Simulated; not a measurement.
CH3NZn

The calculation's input:

```
crystal:
  periodic: [false, false, false]
  atoms:
    - { symbol: "N", position_ang: [-0.76122, -0.88886, -0.71053] }
    - { symbol: C, position_ang: [-0.1592, 0.20851, -0.82851] }
    - { symbol: Zn, position_ang: [0.79644, 0.88327, 0.83937] }
    - { symbol: H, position_ang: [-0.72572, -1.34494, 0.20739] }
    - { symbol: H, position_ang: [-0.24716, 0.6244, -1.83051] }
    - { symbol: H, position_ang: [0.43381, 1.00855, -0.38537] }
magnetization:
  spin_polarized: true
basis:
  gaussian: { orbitals: def2-SVP }
hamiltonian:
  xc: hf
relax:
  f_tol: 0.02
  max_steps: 50
output:
  orbitals: {}
```

Run with:

```sh
dft run input.yaml --threads 1 --pin off --max-ram 2048MiB --backend cpu --events-out ev --progress --plain --runs-dir out
```

The fields are those of the relaxed geometry.

At this geometry the atoms fall into two loosely joined parts.

The calculation used UHF/def2-SVP.

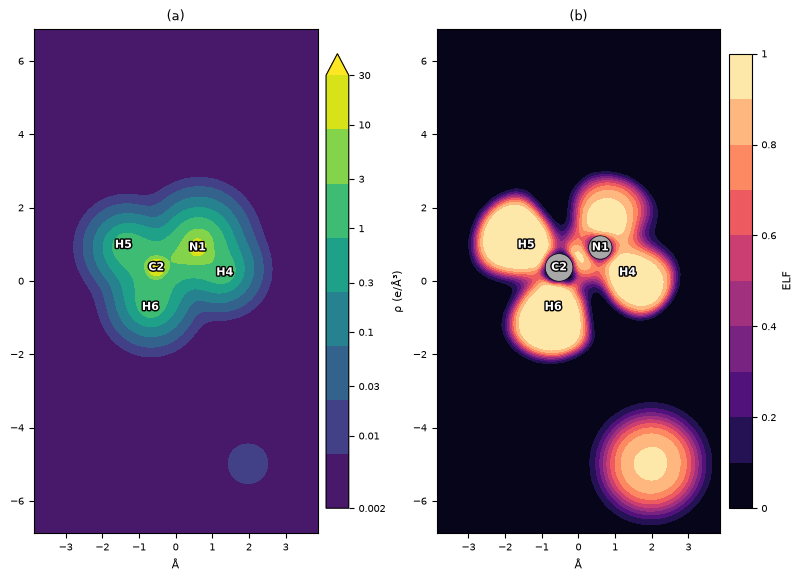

Figure 1. (a) electron density; (b) electron localisation function on the plane of atoms C2, N1 and H4. Grey discs cover the atomic cores in the ELF map.

**Describe what can be read from this map.**

The section cuts through N, C and H sites.
C–N (1.25 Å): the density is about 3 e/Å³ at the midpoint; the ELF peaks at about 0.90 between the atoms; a multiple bond.
N–H (1.01 Å): the density is about 2.9 e/Å³ at the midpoint; the ELF climbs to about 1 towards the hydrogen, as it does in any bond to H: a covalent bond by its length.
C–H (1.09 Å): the density is about 2.1 e/Å³ at the midpoint; the ELF climbs to about 1 towards the hydrogen (an ordinary covalent bond to hydrogen).
The ELF also peaks beside N1, away from the bonds: lone-pair regions.

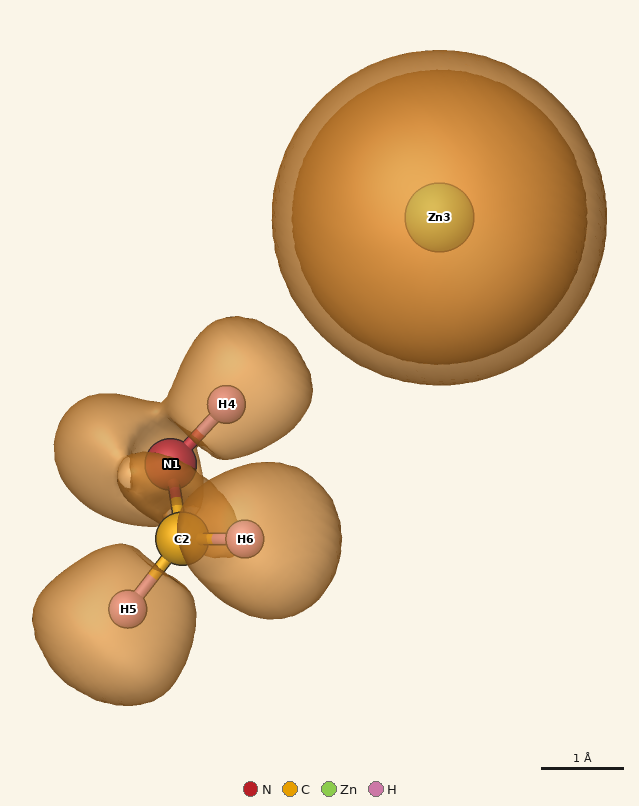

Figure 2. Isosurface of the electron localisation function at 0.75 (orange), seen at an oblique angle. Core shells and regions of very low density are left out.

**What do the ELF domains correspond to?**

The surface consists of two regions around hydrogen nuclei, one region wrapped around Zn (its valence shell) and one joined region spread over several atoms (H, N), in which their bonds and any lone pairs are merged.

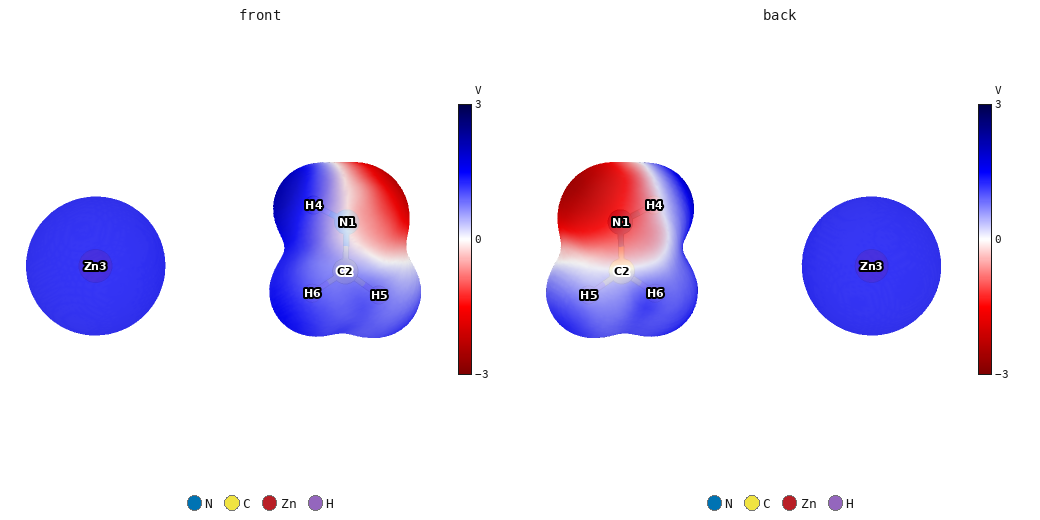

Figure 3. The electrostatic potential painted on the density surface at 0.004 e/bohr³, seen from the front and from behind; the colour scale runs from red (negative) to blue (positive).

**Describe the electrostatic potential map.**

The most negative region (about −2.5 V, or −58 kcal/mol for a unit charge) lies over N1, the most positive (about +2.1 V, or +48 kcal/mol for a unit charge) over H4. N1 is a likely acceptor of a hydrogen bond.

Cost: the run behind this (6 atoms in its input) took 25 s (wall time) on one thread of AMD EPYC 9R45 (Zen 5), with a peak memory of 0.19 GiB. The host was shared, and the program was a development build.
